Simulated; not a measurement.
# C3H7BGe: vertical spin-state energies from a Python script

The task is vertical spin-state energies, for C3H7BGe.

Program: the Python package of the program. Level of theory: PBE0+D4/6-31G*. These are calculated values, not measurements.

### 1 The structure

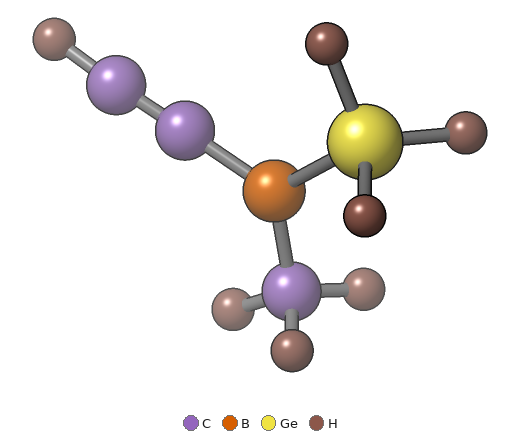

The starting structure, viewed from a chosen angle; carbon purple, boron orange, germanium yellow, hydrogen brown.

Input file c3h7bge.xyz:

```xyz
12

C    -0.16340    2.56650    0.93930
C    -0.17290    1.45730    0.57280
B    -0.14710   -0.00450    0.10870
C    -0.91150   -1.09950    0.85650
Ge    1.07720   -0.53910   -1.43800
H    -0.24960    3.63820    1.23680
H    -0.28810   -1.88340    1.28830
H    -1.63790   -1.56450    0.12450
H    -1.57320   -0.63430    1.72170
H     1.81210    0.72430   -1.93350
H     0.19870   -1.14930   -2.52620
H     2.13270   -1.56670   -0.91700
```

### 2 The code

Contents of spin_c3h7bge.py:

```python
"""Vertical spin-state energies of C3H7BGe."""

import dft

SETTINGS = {
    "basis_set": "6-31G*",
    "xc": "pbe0",
    "vdw": "d4",
}


def main() -> None:
    mol = dft.Crystal.molecule_from_extxyz("c3h7bge.xyz")

    calculation = (
        mol.calculation()
        .basis(gaussian=SETTINGS["basis_set"])
        .functional(SETTINGS["xc"], dispersion=SETTINGS["vdw"])
    )
    found = {}
    for unpaired in [0, 2]:
        summary = calculation.spin("collinear", total=unpaired).run(threads=1, backend="cpu").report
        s = unpaired / 2
        found[unpaired] = summary["free_energy_ev"]
        print(f"2S+1 = {unpaired + 1}: E = {found[unpaired]:.5f} eV, <S^2> = {abs(summary['mean_field']['state']['spin_squared']):.3f} (pure state {s * (s + 1):.2f})")
    lowest = min(found, key=found.get)
    for unpaired, e in found.items():
        print(f"multiplicity {unpaired + 1}: {96.485332 * (e - found[lowest]):.1f} kJ/mol above the lowest")


if __name__ == "__main__":
    main()
```

### 3 The calls as engine input

The engine receives this input (first run):

```yaml
crystal:
  periodic: [false, false, false]
  atoms:
    - { symbol: C, position_ang: [-0.1634, 2.5665, 0.9393] }
    - { symbol: C, position_ang: [-0.1729, 1.4573, 0.5728] }
    - { symbol: B, position_ang: [-0.1471, -0.0045, 0.1087] }
    - { symbol: C, position_ang: [-0.9115, -1.0995, 0.8565] }
    - { symbol: Ge, position_ang: [1.0772, -0.5391, -1.438] }
    - { symbol: H, position_ang: [-0.2496, 3.6382, 1.2368] }
    - { symbol: H, position_ang: [-0.2881, -1.8834, 1.2883] }
    - { symbol: H, position_ang: [-1.6379, -1.5645, 0.1245] }
    - { symbol: H, position_ang: [-1.5732, -0.6343, 1.7217] }
    - { symbol: H, position_ang: [1.8121, 0.7243, -1.9335] }
    - { symbol: H, position_ang: [0.1987, -1.1493, -2.5262] }
    - { symbol: H, position_ang: [2.1327, -1.5667, -0.917] }
basis:
  gaussian:
    orbitals: "6-31G*"
hamiltonian:
  xc: pbe0
  dispersion: d4
magnetization:
  spin_polarized: true
  initial_magnetization: 0.0
```

### 4 Running it

Started as:

```console
python spin_c3h7bge.py
```

Output:

```text
2S+1 = 1: E = -60397.48081 eV, <S^2> = 0.000 (pure state 0.00)
2S+1 = 3: E = -60394.26680 eV, <S^2> = 2.019 (pure state 2.00)
multiplicity 1: 0.0 kJ/mol above the lowest
multiplicity 3: 310.1 kJ/mol above the lowest
```

It took 21 s on 1 thread of Arm Neoverse V2, shared host; peak memory 0.4 GiB.

### 5 Inputs of later runs

The engine's inputs for the other runs:

Run 2, against run 1:

```diff
@@ -24 +24 @@
-  initial_magnetization: 0.0
+  initial_magnetization: 2.0
```

Lines on the test bed's own set-up are left out of the output.

### 6 The runs side by side

From the records of these 2 runs:

```csv
run,2S+1,energy from run 1 (eV),<S²>,SCF cycles,CPU time (s)
1,1,0.0000,0.00,18,9.1
2,3,3.2140,2.02,33,11
```

### 7 What came out

| quantity | value |
| --- | --- |
| runs compared | 2 |
| lowest | run 1 (2S+1 = 1) |
| next above it by | 3.214 eV |

In order: multiplicity 1 (+0.00 eV) and multiplicity 3 (+3.21 eV), all at the one geometry. The geometry is a force-field or estimated start, not a minimum of this method, and the basis set is short of its limit. All parts are taken at fixed geometry, without zero-point energy.
